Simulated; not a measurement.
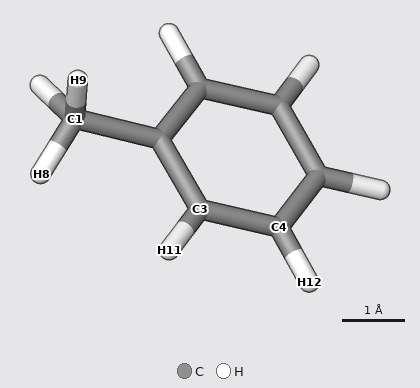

Fig. 1: The input geometry (stick view, seen at a tilt; atoms are numbered from 1 in the order of the input). Bond lengths as drawn: C–C 1.39 to 1.50 Å and C–H 1.08 to 1.09 Å.

# Geometry relaxation, with input and output: C₇H₈

C₇H₈, SMILES Cc1ccccc1, computed with HF/STO-3G, RHF.

The geometry comes from this level: PBE0-D4/def2-TZVP. Figures and captions count atoms from 1; the log counts them from 0 in places.

**The program's output**
```
The last accepted step is kept in runs//last_step.txt (removed where the run ends without a failure and the disk answers)
Functional definition: HF
  name "HF"
  exchange = exact_x
  correlation = 0
667 factors; integrals over basis functions are off by at most 1.5e-5 eV
mean field evaluation 1: about -7249.7895 eV, gradient 1.7e1 eV
mean field evaluation 2: about -7250.0105 eV, gradient 1.7e1 eV
mean field evaluation 4: about -7251.1502 eV, gradient 9.7e-1 eV
mean field evaluation 8: about -7251.1526 eV, gradient 1.2e-5 eV
mean field -7251.15260538 eV, -266.4749432399 hartree, gradient 1.8e-5 eV, S^2 0.000000; 0 other end points of the search recorded, 0 dependent functions left out
the calculation of the forces begins
reference -7251.15260538 eV, -266.4749432399 hartree; 25, 25 occupied and 18, 18 virtual orbitals, 667 factors
relax step   1: F+E_penalty+E_count = -7251.15260538 eV  Δ(F+E_penalty+E_count) = +0.000e0 eV  max|allowed force component| = 1.452e0 eV/Å  Δτ_max = 0.0000 Å  (30 SCF iters, accepted)
these checks for a lower state are left out or cut short: starts, cluster_reference, orbital_swaps, neighbouring_geometries, increment
667 factors; integrals over basis functions are off by at most 1.5e-5 eV
mean field evaluation 16: about -7251.1715 eV, gradient 4.7e-6 eV
mean field -7251.17154743 eV, -266.4756393473 hartree, gradient 4.7e-6 eV, S^2 0.000000; 0 other end points of the search recorded, 0 dependent functions left out
the calculation of the forces begins
reference -7251.17154743 eV, -266.4756393473 hartree; 25, 25 occupied and 18, 18 virtual orbitals, 667 factors
relax step   2: F+E_penalty+E_count = -7251.17154743 eV  Δ(F+E_penalty+E_count) = -1.894e-2 eV  max|allowed force component| = 2.806e-1 eV/Å  Δτ_max = 0.0173 Å  (28 SCF iters, accepted)
these checks for a lower state are left out or cut short: starts, cluster_reference, orbital_swaps, neighbouring_geometries, increment
667 factors; integrals over basis functions are off by at most 1.5e-5 eV
mean field -7251.17235309 eV, -266.4756689549 hartree, gradient 4.7e-6 eV, S^2 0.000000; 0 other end points of the search recorded, 0 dependent functions left out
the calculation of the forces begins
reference -7251.17235309 eV, -266.4756689549 hartree; 25, 25 occupied and 18, 18 virtual orbitals, 667 factors
relax step   3: F+E_penalty+E_count = -7251.17235309 eV  Δ(F+E_penalty+E_count) = -8.057e-4 eV  max|allowed force component| = 2.874e-2 eV/Å  Δτ_max = 0.0055 Å  (29 SCF iters, accepted)
these checks for a lower state are left out or cut short: starts, cluster_reference, orbital_swaps, neighbouring_geometries, increment
667 factors; integrals over basis functions are off by at most 1.5e-5 eV
mean field -7251.17246964 eV, -266.4756732379 hartree, gradient 4.7e-6 eV, S^2 0.000000; 0 other end points of the search recorded, 0 dependent functions left out
the calculation of the forces begins
reference -7251.17246964 eV, -266.4756732379 hartree; 25, 25 occupied and 18, 18 virtual orbitals, 667 factors
relax step   4: F+E_penalty+E_count = -7251.17246964 eV  Δ(F+E_penalty+E_count) = -1.165e-4 eV  max|allowed force component| = 2.316e-2 eV/Å  Δτ_max = 0.0037 Å  (29 SCF iters, accepted)
these checks for a lower state are left out or cut short: starts, cluster_reference, orbital_swaps, neighbouring_geometries, increment
667 factors; integrals over basis functions are off by at most 1.5e-5 eV
mean field evaluation 32: about -7250.9780 eV, gradient 1.1e-4 eV
mean field -7251.17249019 eV, -266.4756739931 hartree, gradient 4.7e-6 eV, S^2 0.000000; 0 other end points of the search recorded, 0 dependent functions left out
the calculation of the forces begins
reference -7251.17249019 eV, -266.4756739931 hartree; 25, 25 occupied and 18, 18 virtual orbitals, 667 factors
relax step   5: F+E_penalty+E_count = -7251.17249019 eV  Δ(F+E_penalty+E_count) = -2.055e-5 eV  max|allowed force component| = 1.465e-3 eV/Å  Δτ_max = 0.0009 Å  (29 SCF iters, accepted)
```

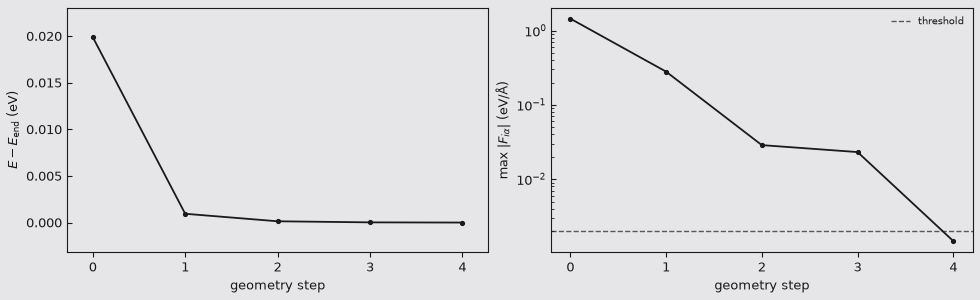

Fig. 2: Progress of the relaxation, step by step (the first geometry is step 0 here and step 1 in the log).

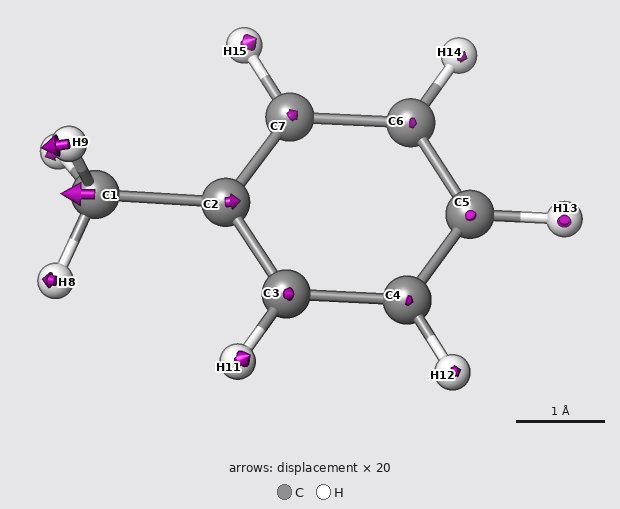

Fig. 3: The starting structure with the displacements as pink arrows, magnified 20 times (ball-and-stick view, seen at a tilt). The two geometries are laid on each other by the best rigid fit. Over 4 geometry steps the energy falls by 0.020 eV. Largest force component: 1.5 eV/Å at the start, 0.0015 eV/Å at the end. The largest move after the best rigid fit is that of C1, 0.020 Å. By element the largest moves are C 0.020 Å, H 0.017 Å. Distances before and after: C1–C2 1.498 → 1.527 Å, C1–H10 1.092 → 1.086 Å. (Atoms are counted from 1 in the order of the input.)

```
667 factors; integrals over basis functions are off by at most 1.5e-5 eV
mean field -7251.17249019 eV, -266.4756739931 hartree, gradient 4.7e-6 eV, S^2 0.000000; 1 other end points of the search recorded, 0 dependent functions left out
the calculation of the forces begins
reference -7251.17249019 eV, -266.4756739931 hartree; 25, 25 occupied and 18, 18 virtual orbitals, 667 factors
Total energy: -7251.17249019 eV, -266.4756739931 hartree
Atom 0 at    -0.463256    -0.227628     2.175453 Å, force    -0.000213    -0.000168     0.000102 eV/Å
Atom 1 at    -0.157209    -0.079018     0.686691 Å, force     0.000104     0.000057     0.001465 eV/Å
Atom 2 at     0.618429    -1.024360     0.022569 Å, force     0.000264     0.000593    -0.000843 eV/Å
Atom 3 at     0.913810    -0.879455    -1.323571 Å, force     0.000370    -0.000135    -0.000344 eV/Å
Atom 4 at     0.437418     0.215673    -2.027047 Å, force    -0.000405    -0.000286     0.000127 eV/Å
Atom 5 at    -0.336220     1.163646    -1.375541 Å, force     0.000073     0.000466    -0.000218 eV/Å
Atom 6 at    -0.630207     1.016530    -0.029534 Å, force     0.000654    -0.000058    -0.001109 eV/Å
Atom 7 at    -0.481191    -1.274021     2.464497 Å, force    -0.000555    -0.000304     0.000340 eV/Å
Atom 8 at     0.296295     0.271697     2.774547 Å, force     0.000649     0.000375    -0.000783 eV/Å
Atom 9 at    -1.424134     0.215356     2.419325 Å, force    -0.000537    -0.000370     0.000375 eV/Å
Atom 10 at     0.992800    -1.883549     0.564163 Å, force    -0.000010    -0.000348     0.000064 eV/Å
Atom 11 at     1.517266    -1.625178    -1.825630 Å, force     0.000087    -0.000141     0.000353 eV/Å
Atom 12 at     0.666344     0.328981    -3.078719 Å, force    -0.000040    -0.000031     0.000082 eV/Å
Atom 13 at    -0.713543     2.021050    -1.918507 Å, force    -0.000173     0.000129     0.000335 eV/Å
Atom 14 at    -1.236593     1.760265     0.471322 Å, force    -0.000268     0.000221     0.000056 eV/Å
Dipole moment:    -0.006611    -0.002397     0.053295 e Å
```

**Trajectory as extended XYZ (Å, eV, eV/Å), 5 frames, from step=1 to step=5**
```
15
Properties=species:S:1:pos:R:3:forces:R:3 step=1 energy=-7251.15261
C    -0.4580   -0.2250    2.1562   -0.2934  -0.1408   1.4521
C    -0.1614   -0.0813    0.6945    0.2251   0.1044  -1.1722
C     0.6132   -1.0248    0.0261    0.0866  -0.1358   0.0424
C     0.9138   -0.8789   -1.3196    0.0052  -0.0382  -0.0082
C     0.4407    0.2178   -2.0242   -0.0020  -0.0029  -0.0055
C    -0.3358    1.1635   -1.3716   -0.0323   0.0228  -0.0082
C    -0.6331    1.0123   -0.0260   -0.0832   0.1417   0.0338
H    -0.4754   -1.2739    2.4577    0.0038   0.2405  -0.0941
H     0.3045    0.2765    2.7605   -0.1620  -0.1080  -0.1458
H    -1.4212    0.2198    2.4128    0.2198  -0.1030  -0.0839
H     0.9843   -1.8884    0.5689   -0.0322   0.1082  -0.0813
H     1.5171   -1.6276   -1.8207   -0.0372   0.0551   0.0340
H     0.6719    0.3324   -3.0769   -0.0132  -0.0061   0.0761
H    -0.7158    2.0222   -1.9137    0.0312  -0.0567   0.0366
H    -1.2450    1.7553    0.4759    0.0837  -0.0812  -0.0759
15
Properties=species:S:1:pos:R:3:forces:R:3 step=2 energy=-7251.17155
C    -0.4631   -0.2277    2.1724   -0.0352  -0.0134   0.2806
C    -0.1596   -0.0804    0.6881    0.0646   0.0326  -0.2449
C     0.6171   -1.0239    0.0216   -0.0099  -0.0346   0.0571
C     0.9124   -0.8800   -1.3244    0.0129   0.0206  -0.0029
C     0.4369    0.2153   -2.0284   -0.0028  -0.0023   0.0066
C    -0.3373    1.1626   -1.3764    0.0233   0.0024  -0.0018
C    -0.6303    1.0151   -0.0305   -0.0363   0.0099   0.0546
H    -0.4812   -1.2725    2.4676    0.0042  -0.0077  -0.0409
H     0.2954    0.2711    2.7742    0.0046   0.0017  -0.0417
H    -1.4229    0.2148    2.4226   -0.0034   0.0051  -0.0417
H     0.9934   -1.8821    0.5637   -0.0036  -0.0010  -0.0093
H     1.5184   -1.6250   -1.8246   -0.0062   0.0006  -0.0029
H     0.6687    0.3304   -3.0792   -0.0078  -0.0048  -0.0010
H    -0.7129    2.0220   -1.9176   -0.0020  -0.0059  -0.0028
H    -1.2350    1.7602    0.4709   -0.0024  -0.0035  -0.0090
15
Properties=species:S:1:pos:R:3:forces:R:3 step=3 energy=-7251.17235
C    -0.4630   -0.2275    2.1759    0.0005  -0.0001  -0.0208
C    -0.1558   -0.0781    0.6874   -0.0103  -0.0071  -0.0151
C     0.6190   -1.0238    0.0226    0.0107   0.0085   0.0179
C     0.9159   -0.8781   -1.3230   -0.0287  -0.0130  -0.0114
C     0.4387    0.2165   -2.0269    0.0043   0.0022   0.0037
C    -0.3341    1.1649   -1.3750   -0.0242  -0.0194  -0.0104
C    -0.6295    1.0168   -0.0295    0.0113   0.0063   0.0170
H    -0.4812   -1.2741    2.4639    0.0001  -0.0039   0.0057
H     0.2961    0.2716    2.7755    0.0016   0.0011   0.0043
H    -1.4242    0.2153    2.4187   -0.0035   0.0020   0.0056
H     0.9908   -1.8846    0.5632    0.0072   0.0015   0.0032
H     1.5164   -1.6259   -1.8254    0.0083   0.0033  -0.0024
H     0.6640    0.3275   -3.0796    0.0114   0.0070   0.0018
H    -0.7146    2.0206   -1.9183    0.0066   0.0056  -0.0026
H    -1.2384    1.7590    0.4704    0.0048   0.0059   0.0033
15
Properties=species:S:1:pos:R:3:forces:R:3 step=4 energy=-7251.17247
C    -0.4634   -0.2277    2.1758    0.0051   0.0025  -0.0232
C    -0.1572   -0.0790    0.6867   -0.0023  -0.0015   0.0087
C     0.6184   -1.0243    0.0226   -0.0050  -0.0022  -0.0005
C     0.9131   -0.8799   -1.3238    0.0115   0.0066   0.0032
C     0.4371    0.2154   -2.0272   -0.0036  -0.0026  -0.0009
C    -0.3369    1.1632   -1.3757    0.0104   0.0073   0.0036
C    -0.6302    1.0165   -0.0295   -0.0039  -0.0029  -0.0009
H    -0.4813   -1.2742    2.4642   -0.0006   0.0005   0.0048
H     0.2964    0.2718    2.7743   -0.0008  -0.0003   0.0055
H    -1.4243    0.2153    2.4191    0.0000  -0.0005   0.0049
H     0.9934   -1.8832    0.5642   -0.0015  -0.0009   0.0002
H     1.5174   -1.6252   -1.8253   -0.0023  -0.0012  -0.0025
H     0.6670    0.3294   -3.0786   -0.0036  -0.0022  -0.0005
H    -0.7135    2.0212   -1.9182   -0.0019  -0.0015  -0.0025
H    -1.2360    1.7607    0.4714   -0.0016  -0.0011   0.0002
15
Properties=species:S:1:pos:R:3:forces:R:3 step=5 energy=-7251.17249
C    -0.4633   -0.2276    2.1755   -0.0002  -0.0002   0.0001
C    -0.1572   -0.0790    0.6867    0.0001   0.0001   0.0015
C     0.6184   -1.0244    0.0226    0.0003   0.0006  -0.0008
C     0.9138   -0.8795   -1.3236    0.0004  -0.0001  -0.0003
C     0.4374    0.2157   -2.0270   -0.0004  -0.0003   0.0001
C    -0.3362    1.1636   -1.3755    0.0001   0.0005  -0.0002
C    -0.6302    1.0165   -0.0295    0.0007  -0.0001  -0.0011
H    -0.4812   -1.2740    2.4645   -0.0006  -0.0003   0.0003
H     0.2963    0.2717    2.7745    0.0006   0.0004  -0.0008
H    -1.4241    0.2154    2.4193   -0.0005  -0.0004   0.0004
H     0.9928   -1.8835    0.5642    0.0000  -0.0003   0.0001
H     1.5173   -1.6252   -1.8256    0.0001  -0.0001   0.0004
H     0.6663    0.3290   -3.0787    0.0000   0.0000   0.0001
H    -0.7135    2.0210   -1.9185   -0.0002   0.0001   0.0003
H    -1.2366    1.7603    0.4713   -0.0003   0.0002   0.0001
```

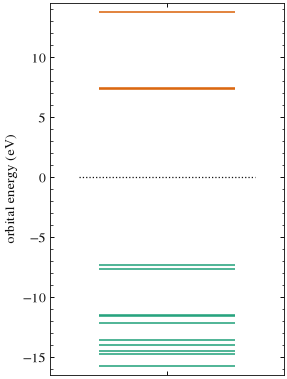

Fig. 4: Orbital energies near the frontier; the dotted line parts filled from empty levels, and levels within 0.02 eV of each other stand side by side. Highest filled −7.35 eV, lowest empty 7.39 eV, 14.74 eV apart.

The run was set up as follows.

**Input file**
```yaml
basis:
  gaussian:
    orbitals: STO-3G
crystal:
  periodic: [false, false, false]
  atoms:
    - {symbol: C, position_ang: [-0.457970, -0.224990, 2.156180]}
    - {symbol: C, position_ang: [-0.161380, -0.081260, 0.694530]}
    - {symbol: C, position_ang: [0.613210, -1.024790, 0.026050]}
    - {symbol: C, position_ang: [0.913760, -0.878850, -1.319550]}
    - {symbol: C, position_ang: [0.440750, 0.217790, -2.024210]}
    - {symbol: C, position_ang: [-0.335760, 1.163480, -1.371560]}
    - {symbol: C, position_ang: [-0.633070, 1.012320, -0.025970]}
    - {symbol: H, position_ang: [-0.475390, -1.273890, 2.457720]}
    - {symbol: H, position_ang: [0.304550, 0.276480, 2.760520]}
    - {symbol: H, position_ang: [-1.421240, 0.219820, 2.412760]}
    - {symbol: H, position_ang: [0.984260, -1.888440, 0.568920]}
    - {symbol: H, position_ang: [1.517110, -1.627560, -1.820660]}
    - {symbol: H, position_ang: [0.671940, 0.332420, -3.076920]}
    - {symbol: H, position_ang: [-0.715780, 2.022180, -1.913700]}
    - {symbol: H, position_ang: [-1.244980, 1.755280, 0.475910]}
hamiltonian:
  xc: hf
relax:
  f_tol: 0.002
output: {orbitals: {seedname: orbitals}}
```

Launched with:
```bash
dft run molecule.yaml --threads 1 --pin off --max-ram 3480MiB --events-out events.jsonl --progress --plain --runs-dir runs
```

**Key numbers**

| quantity | value |
| --- | --- |
| outcome | converged |
| total energy | −266.475674 hartree |
| basis functions | 43 |
| largest force | 0.001 eV/Å |
| SCF solution under orbital rotations | stable |
| HOMO | −7.35 eV |
| LUMO | 7.39 eV |
| dipole moment | 0.26 D |
| hardware | 1 thread of Arm Neoverse V2, 24 GiB of memory available, shared host |
| wall time | 6.6 s |
| peak memory | 0.096 GiB |
